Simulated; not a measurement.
Run report: MoHBrCl5F, nudged elastic band (part 1 of 2)

System: MoHBrCl5F.
Method: RKS PBE/def2-SVP.

The run did not end well. It belongs to a series of runs on one base structure; here: band between the two ends.

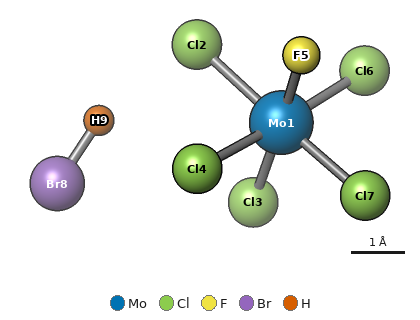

**Figure 1.** The input geometry (ball-and-stick view, seen at a tilt; atoms are numbered from 1 in the order of the input). Sticks mark near contacts. Bond lengths as drawn: Br–H 1.45 Å, Cl–Mo 2.30 to 2.36 Å and F–Mo 1.87 Å.

What the run reported:

| quantity | value |
| --- | --- |
| outcome | not converged |
| highest image above the start (band not converged) | 1.016 eV |
| highest image above the end | 1.030 eV |
| hardware | 4 threads of Arm Neoverse V2, 24 GiB of memory available, shared host |
| wall time | 22 min (CPU time 85 min) |
| peak memory | 0.38 GiB |

Diagnosis:

The run did not converge: “NEB band did not converge after 57 iterations: max|band force component| = 1.22e-1 eV/Å (threshold 5.0e-2); raise `neb.max_iterations` in a new run, which can start from the last band evaluated (`neb.initial_path`, with `crystal.atoms` and `neb.final_atoms` set to its first and last images), add images, or start from endpoints closer to local minima …” Its last values aren't those of a finished run.

Input:
```yaml
crystal:
  periodic: [false, false, false]
  atoms:
    - { symbol: Mo, position_ang: [-0.121312, -0.198753, -0.190703] }
    - { symbol: Cl, position_ang: [-0.02763, -0.090583, 2.161055] }
    - { symbol: Cl, position_ang: [2.172992, -0.222447, -0.284829] }
    - { symbol: Cl, position_ang: [-0.139787, 2.105911, -0.264509] }
    - { symbol: F, position_ang: [-1.981909, -0.17647, -0.038466] }
    - { symbol: Cl, position_ang: [-0.205774, -2.505481, -0.049578] }
    - { symbol: Cl, position_ang: [-0.306973, -0.308552, -2.485192] }
    - { symbol: Br, position_ang: [2.457867, 2.734154, 2.115715] }
    - { symbol: H, position_ang: [1.561626, 1.65112, 2.462908] }
basis:
  gaussian: { orbitals: def2-SVP }
hamiltonian:
  xc: pbe
neb:
  order_check: false
  images: 6
  f_tol: 0.05
  max_iterations: 57
  climbing: false
  final_atoms:
    - { symbol: Mo, position_ang: [0.29630668, 0.13833271, -0.46102401] }
    - { symbol: Cl, position_ang: [0.98684878, 1.38122994, 3.74985827] }
    - { symbol: Cl, position_ang: [2.07488367, -1.29402153, -0.08274732] }
    - { symbol: Cl, position_ang: [-1.53822948, 1.53048487, -0.69798504] }
    - { symbol: F, position_ang: [-0.26851582, -0.19472571, 1.32560657] }
    - { symbol: Cl, position_ang: [-1.01131467, -1.66680686, -1.10298931] }
    - { symbol: Cl, position_ang: [0.93683018, 0.48117331, -2.64008194] }
    - { symbol: Br, position_ang: [1.62914797, 2.02679565, 0.36624433] }
    - { symbol: H, position_ang: [0.30314268, 0.58643663, 2.96951945] }
  initial_path:
    images:
      - { positions_ang: [[-0.121312, -0.198753, -0.190703], [-0.02763, -0.090583, 2.161055], [2.172992, -0.222447, -0.284829], [-0.139787, 2.105911, -0.264509], [-1.981909, -0.17647, -0.038466], [-0.205774, -2.505481, -0.049578], [-0.306973, -0.308552, -2.485192], [2.457867, 2.734154, 2.115715], [1.561626, 1.65112, 2.462908]] }
      - { positions_ang: [[-0.08783641, -0.1427775, -0.13430363], [-0.01220272, -0.06021327, 2.30545503], [2.21090863, -0.15936756, -0.20910987], [-0.10141984, 2.16339494, -0.19162064], [-1.92251519, -0.12711716, -0.01975993], [-0.1477794, -2.45042422, -0.02890161], [-0.22802228, -0.22580794, -2.43316487], [2.28082004, 2.49990364, 1.75464446], [1.41714716, 1.49130807, 2.38316205]] }
      - { positions_ang: [[-0.05436081, -0.086802, -0.07790425], [0.00322456, -0.02984353, 2.44985506], [2.24882526, -0.09628812, -0.13339074], [-0.06305268, 2.22087888, -0.11873229], [-1.86312138, -0.07776432, -0.00105386], [-0.0897848, -2.39536744, -0.00822521], [-0.14907155, -0.14306388, -2.38113773], [2.10377309, 2.26565328, 1.39357393], [1.27266832, 1.33149614, 2.30341609]] }
      - { positions_ang: [[-0.02088522, -0.03082649, -0.02150488], [0.01865184, 0.0005262, 2.5942551], [2.28674188, -0.03320868, -0.0576716], [-0.02468552, 2.27836282, -0.04584393], [-1.80372757, -0.02841149, 0.01765221], [-0.0317902, -2.34031067, 0.01245118], [-0.07012083, -0.06031982, -2.3291106], [1.92672613, 2.03140291, 1.03250339], [1.12818949, 1.17168421, 2.22367014]] }
      - { positions_ang: [[0.03877459, 0.01732861, -0.06012216], [0.16357738, 0.21078519, 2.82122699], [2.27272641, -0.18629076, -0.02880279], [-0.22446302, 2.19615909, -0.10776908], [-1.55895711, -0.03101945, 0.21251972], [-0.14686744, -2.22050007, -0.13803615], [0.10756534, 0.05249808, -2.35123773], [1.8083377, 1.93035172, 0.78257901], [0.94840615, 1.01958659, 2.2960432]] }
      - { positions_ang: [[0.12461862, 0.05766331, -0.19375611], [0.43800118, 0.60093344, 3.13077075], [2.20677883, -0.55553435, -0.0467843], [-0.66238517, 1.97426768, -0.30450774], [-1.12881002, -0.0855882, 0.58354867], [-0.43501652, -2.03593567, -0.4596872], [0.38398695, 0.19538982, -2.44751913], [1.74860779, 1.9624997, 0.64380078], [0.73331833, 0.87520327, 2.52053528]] }
      - { positions_ang: [[0.21046265, 0.09799801, -0.32739006], [0.71242498, 0.99108169, 3.44031451], [2.14083125, -0.92477794, -0.06476581], [-1.10030732, 1.75237628, -0.50124639], [-0.69866292, -0.14015696, 0.95457762], [-0.72316559, -1.85137127, -0.78133826], [0.66040857, 0.33828157, -2.54380053], [1.68887788, 1.99464767, 0.50502256], [0.51823051, 0.73081995, 2.74502737]] }
      - { positions_ang: [[0.29630668, 0.13833271, -0.46102401], [0.98684878, 1.38122994, 3.74985827], [2.07488367, -1.29402153, -0.08274732], [-1.53822948, 1.53048487, -0.69798504], [-0.26851582, -0.19472571, 1.32560657], [-1.01131467, -1.66680686, -1.10298931], [0.93683018, 0.48117331, -2.64008194], [1.62914797, 2.02679565, 0.36624433], [0.30314268, 0.58643663, 2.96951945]] }
```

Command:
```bash
dft run input.yaml --threads 4 --pin off --max-ram 5120MiB --backend cpu --events-out ev --progress --plain --runs-dir out
```

What the program printed:
```
Engine: dft, aarch64-unknown-linux-gnu
Functional definition: PBE
  parameter kappa = 0.804
  parameter beta = 0.06672455060314922
  exchange = pbe_x(kappa = kappa, mu = beta*pi^2/3)
  correlation = pbe_c(beta = beta)
1829 factors; their error is unknown
mean field evaluation 1: about -137182.3475 eV, gradient 4.8e1 eV
mean field evaluation 2: about -136882.3750 eV, gradient 3.3e2 eV
mean field evaluation 4: about -137179.9977 eV, gradient 5.5e1 eV
mean field evaluation 8: about -137186.9543 eV, gradient 1.0e-1 eV
mean field evaluation 16: about -137158.0340 eV, gradient 6.7e1 eV
mean field -137186.82105512 eV, -5041.5226852085 hartree, gradient 1.2e-5 eV, S^2 0.000000; 0 other end points of the search recorded, 0 dependent functions left out
the calculation of the forces begins
reference -137186.82112892 eV, -5041.5226879207 hartree; 72, 72 occupied and 100, 100 virtual orbitals, 1829 factors
1829 factors; their error is unknown
mean field evaluation 32: about -137182.9387 eV, gradient 4.5e1 eV
mean field evaluation 64: about -137179.3537 eV, gradient 2.1e1 eV
mean field -137186.83507212 eV, -5041.5232003238 hartree, gradient 1.5e-5 eV, S^2 0.000000; 4 other end points of the search recorded, 0 dependent functions left out
[... from here on the field's lines of each further geometry are left out, up to the last ...]
NEB iter   1: max|band force component| = 9.453e1 eV/Å  barrier→ = 24.6570 eV  barrier← = 24.6710 eV  Δτ_max = 0.2000 Å  (1387 SCF iters)
NEB iter   2: max|band force component| = 2.417e1 eV/Å  barrier→ = 5.7914 eV  barrier← = 5.8054 eV  Δτ_max = 0.2000 Å  (291 SCF iters)
NEB iter   3: max|band force component| = 1.322e1 eV/Å  barrier→ = 3.0111 eV  barrier← = 3.0252 eV  Δτ_max = 0.2000 Å  (270 SCF iters)
NEB iter   4: max|band force component| = 5.223e0 eV/Å  barrier→ = 2.0604 eV  barrier← = 2.0745 eV  Δτ_max = 0.2000 Å  (291 SCF iters)
NEB iter   5: max|band force component| = 2.192e0 eV/Å  barrier→ = 2.1291 eV  barrier← = 2.1431 eV  Δτ_max = 0.2000 Å  (283 SCF iters)
NEB iter   6: max|band force component| = 1.456e0 eV/Å  barrier→ = 1.9272 eV  barrier← = 1.9412 eV  Δτ_max = 0.1962 Å  (269 SCF iters)
NEB iter   7: max|band force component| = 8.380e-1 eV/Å  barrier→ = 1.3434 eV  barrier← = 1.3574 eV  Δτ_max = 0.2000 Å  (270 SCF iters)
NEB iter   8: max|band force component| = 5.038e-1 eV/Å  barrier→ = 1.3726 eV  barrier← = 1.3867 eV  Δτ_max = 0.1989 Å  (255 SCF iters)
NEB iter   9: max|band force component| = 3.530e-1 eV/Å  barrier→ = 1.3371 eV  barrier← = 1.3511 eV  Δτ_max = 0.1909 Å  (247 SCF iters)
NEB iter  10: max|band force component| = 5.813e-1 eV/Å  barrier→ = 1.1922 eV  barrier← = 1.2062 eV  Δτ_max = 0.1005 Å  (242 SCF iters)
NEB iter  11: max|band force component| = 2.594e-1 eV/Å  barrier→ = 1.1084 eV  barrier← = 1.1224 eV  Δτ_max = 0.0648 Å  (235 SCF iters)
NEB iter  12: max|band force component| = 1.204e-1 eV/Å  barrier→ = 1.1049 eV  barrier← = 1.1189 eV  Δτ_max = 0.0785 Å  (223 SCF iters)
NEB iter  13: max|band force component| = 8.653e-2 eV/Å  barrier→ = 1.1016 eV  barrier← = 1.1156 eV  Δτ_max = 0.0255 Å  (226 SCF iters)
NEB iter  14: max|band force component| = 5.710e-2 eV/Å  barrier→ = 1.0979 eV  barrier← = 1.1119 eV  Δτ_max = 0.1016 Å  (227 SCF iters)
NEB iter  15: max|band force component| = 1.220e-1 eV/Å  barrier→ = 1.0961 eV  barrier← = 1.1101 eV  Δτ_max = 0.0514 Å  (228 SCF iters)
NEB iter  16: max|band force component| = 9.016e-2 eV/Å  barrier→ = 1.1017 eV  barrier← = 1.1157 eV  Δτ_max = 0.0514 Å  (223 SCF iters)
NEB iter  17: max|band force component| = 1.005e-1 eV/Å  barrier→ = 1.1093 eV  barrier← = 1.1233 eV  Δτ_max = 0.0257 Å  (227 SCF iters)
NEB iter  18: max|band force component| = 8.478e-2 eV/Å  barrier→ = 1.1142 eV  barrier← = 1.1282 eV  Δτ_max = 0.0258 Å  (228 SCF iters)
NEB iter  19: max|band force component| = 9.080e-2 eV/Å  barrier→ = 1.1179 eV  barrier← = 1.1320 eV  Δτ_max = 0.0258 Å  (227 SCF iters)
NEB iter  20: max|band force component| = 9.959e-2 eV/Å  barrier→ = 1.1241 eV  barrier← = 1.1381 eV  Δτ_max = 0.0258 Å  (230 SCF iters)
NEB iter  21: max|band force component| = 1.081e-1 eV/Å  barrier→ = 1.1293 eV  barrier← = 1.1433 eV  Δτ_max = 0.0257 Å  (232 SCF iters)
NEB iter  22: max|band force component| = 1.281e-1 eV/Å  barrier→ = 1.1345 eV  barrier← = 1.1486 eV  Δτ_max = 0.0517 Å  (230 SCF iters)
NEB iter  23: max|band force component| = 1.716e-1 eV/Å  barrier→ = 1.1460 eV  barrier← = 1.1600 eV  Δτ_max = 0.1043 Å  (232 SCF iters)
NEB iter  24: max|band force component| = 2.846e-1 eV/Å  barrier→ = 1.1748 eV  barrier← = 1.1889 eV  Δτ_max = 0.0517 Å  (236 SCF iters)
NEB iter  25: max|band force component| = 2.812e-1 eV/Å  barrier→ = 1.1930 eV  barrier← = 1.2070 eV  Δτ_max = 0.0511 Å  (219 SCF iters)
NEB iter  26: max|band force component| = 3.077e-1 eV/Å  barrier→ = 1.2136 eV  barrier← = 1.2276 eV  Δτ_max = 0.0256 Å  (221 SCF iters)
NEB iter  27: max|band force component| = 2.750e-1 eV/Å  barrier→ = 1.2238 eV  barrier← = 1.2378 eV  Δτ_max = 0.0257 Å  (220 SCF iters)
NEB iter  28: max|band force component| = 2.171e-1 eV/Å  barrier→ = 1.2338 eV  barrier← = 1.2478 eV  Δτ_max = 0.0257 Å  (221 SCF iters)
NEB iter  29: max|band force component| = 2.168e-1 eV/Å  barrier→ = 1.2425 eV  barrier← = 1.2565 eV  Δτ_max = 0.0515 Å  (220 SCF iters)
NEB iter  30: max|band force component| = 1.990e-1 eV/Å  barrier→ = 1.2608 eV  barrier← = 1.2748 eV  Δτ_max = 0.1036 Å  (222 SCF iters)
NEB iter  31: max|band force component| = 2.413e-1 eV/Å  barrier→ = 1.2929 eV  barrier← = 1.3069 eV  Δτ_max = 0.1033 Å  (233 SCF iters)
NEB iter  32: max|band force component| = 2.828e-1 eV/Å  barrier→ = 1.3075 eV  barrier← = 1.3215 eV  Δτ_max = 0.0515 Å  (232 SCF iters)
NEB iter  33: max|band force component| = 2.808e-1 eV/Å  barrier→ = 1.2990 eV  barrier← = 1.3130 eV  Δτ_max = 0.0520 Å  (222 SCF iters)
NEB iter  34: max|band force component| = 2.587e-1 eV/Å  barrier→ = 1.2884 eV  barrier← = 1.3024 eV  Δτ_max = 0.1030 Å  (221 SCF iters)
NEB iter  35: max|band force component| = 3.503e-1 eV/Å  barrier→ = 1.2655 eV  barrier← = 1.2795 eV  Δτ_max = 0.1038 Å  (232 SCF iters)
NEB iter  36: max|band force component| = 4.437e-1 eV/Å  barrier→ = 1.2157 eV  barrier← = 1.2298 eV  Δτ_max = 0.2000 Å  (234 SCF iters)
NEB iter  37: max|band force component| = 5.120e-1 eV/Å  barrier→ = 1.1085 eV  barrier← = 1.1225 eV  Δτ_max = 0.2000 Å  (263 SCF iters)
NEB iter  38: max|band force component| = 7.734e-1 eV/Å  barrier→ = 1.1278 eV  barrier← = 1.1418 eV  Δτ_max = 0.0999 Å  (261 SCF iters)
NEB iter  39: max|band force component| = 5.076e-1 eV/Å  barrier→ = 1.1339 eV  barrier← = 1.1479 eV  Δτ_max = 0.1004 Å  (230 SCF iters)
NEB iter  40: max|band force component| = 3.414e-1 eV/Å  barrier→ = 1.1573 eV  barrier← = 1.1713 eV  Δτ_max = 0.1000 Å  (230 SCF iters)
NEB iter  41: max|band force component| = 3.112e-1 eV/Å  barrier→ = 1.1588 eV  barrier← = 1.1728 eV  Δτ_max = 0.1024 Å  (225 SCF iters)
NEB iter  42: max|band force component| = 2.764e-1 eV/Å  barrier→ = 1.1360 eV  barrier← = 1.1500 eV  Δτ_max = 0.1031 Å  (236 SCF iters)
NEB iter  43: max|band force component| = 3.193e-1 eV/Å  barrier→ = 1.1097 eV  barrier← = 1.1237 eV  Δτ_max = 0.1030 Å  (241 SCF iters)
NEB iter  44: max|band force component| = 3.051e-1 eV/Å  barrier→ = 1.0951 eV  barrier← = 1.1091 eV  Δτ_max = 0.2000 Å  (228 SCF iters)
NEB iter  45: max|band force component| = 2.207e-1 eV/Å  barrier→ = 1.0756 eV  barrier← = 1.0896 eV  Δτ_max = 0.1996 Å  (250 SCF iters)
NEB iter  46: max|band force component| = 3.472e-1 eV/Å  barrier→ = 1.0690 eV  barrier← = 1.0830 eV  Δτ_max = 0.1009 Å  (248 SCF iters)
NEB iter  47: max|band force component| = 7.214e-1 eV/Å  barrier→ = 1.0601 eV  barrier← = 1.0741 eV  Δτ_max = 0.0502 Å  (242 SCF iters)
NEB iter  48: max|band force component| = 3.081e-1 eV/Å  barrier→ = 1.0469 eV  barrier← = 1.0609 eV  Δτ_max = 0.1004 Å  (222 SCF iters)
NEB iter  49: max|band force component| = 5.112e-1 eV/Å  barrier→ = 1.0443 eV  barrier← = 1.0584 eV  Δτ_max = 0.2000 Å  (231 SCF iters)
NEB iter  50: max|band force component| = 5.938e-1 eV/Å  barrier→ = 1.0301 eV  barrier← = 1.0441 eV  Δτ_max = 0.2000 Å  (249 SCF iters)
NEB iter  51: max|band force component| = 4.332e-1 eV/Å  barrier→ = 1.0176 eV  barrier← = 1.0316 eV  Δτ_max = 0.2000 Å  (247 SCF iters)
NEB iter  52: max|band force component| = 2.913e-1 eV/Å  barrier→ = 1.0101 eV  barrier← = 1.0241 eV  Δτ_max = 0.2000 Å  (240 SCF iters)
NEB iter  53: max|band force component| = 1.460e-1 eV/Å  barrier→ = 1.0097 eV  barrier← = 1.0237 eV  Δτ_max = 0.2000 Å  (234 SCF iters)
NEB iter  54: max|band force component| = 2.966e-1 eV/Å  barrier→ = 1.0222 eV  barrier← = 1.0362 eV  Δτ_max = 0.1004 Å  (249 SCF iters)
NEB iter  55: max|band force component| = 2.029e-1 eV/Å  barrier→ = 1.0132 eV  barrier← = 1.0272 eV  Δτ_max = 0.1002 Å  (220 SCF iters)
NEB iter  56: max|band force component| = 1.471e-1 eV/Å  barrier→ = 1.0144 eV  barrier← = 1.0284 eV  Δτ_max = 0.0997 Å  (225 SCF iters)
the calculation of the forces begins
reference -137186.48681935 eV, -5041.5104022704 hartree; 72, 72 occupied and 100, 100 virtual orbitals, 1829 factors
these checks for a lower state are left out or cut short: starts, cluster_reference, orbital_swaps, neighbouring_geometries, increment
1829 factors; their error is unknown
mean field -137186.48094873 eV, -5041.5101865293 hartree, gradient 1.3e-5 eV, S^2 0.000000; 0 other end points of the search recorded, 0 dependent functions left out
the calculation of the forces begins
reference -137186.48102184 eV, -5041.5101892158 hartree; 72, 72 occupied and 100, 100 virtual orbitals, 1829 factors
NEB iter  57: max|band force component| = 1.223e-1 eV/Å  barrier→ = 1.0163 eV  barrier← = 1.0303 eV  Δτ_max = 0.0996 Å  (222 SCF iters)
```
